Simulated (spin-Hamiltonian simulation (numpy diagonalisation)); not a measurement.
# χT and magnetisation of Eu²⁺

Computed from a spin Hamiltonian for Eu²⁺ in a powder, as isolated centres without exchange between them. Spin S = 7/2; g = 1.9941; D = −53.0 MHz. χ is taken as moment over field at 0.5 T.

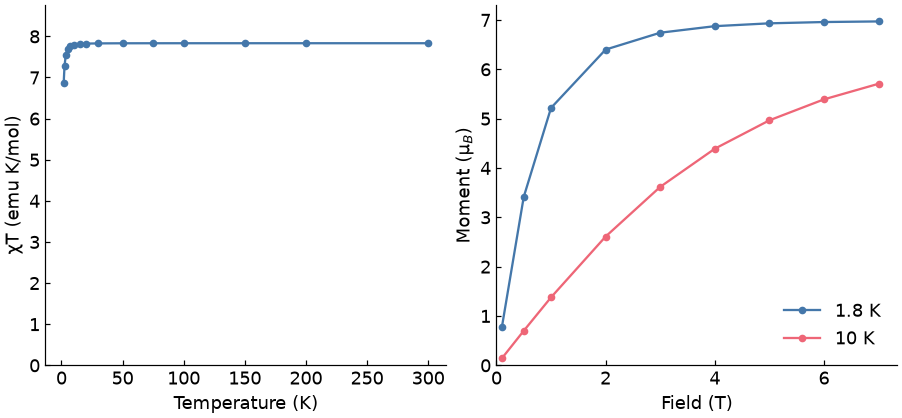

At 300 K χT is 7.832 emu K/mol, an effective moment of 7.91 μ_B. Free spins with S = 7/2 and these g values give the same: N_A μ_B² g² S(S + 1)/3k_B = 7.832. On cooling to 1.8 K it falls by 12 %. The field of 0.5 T used here begins to saturate the spins at such temperatures, which accounts for it. At 1.8 K and 7 T the moment is 6.97 μ_B, close to the saturation value g S = 6.98 μ_B.
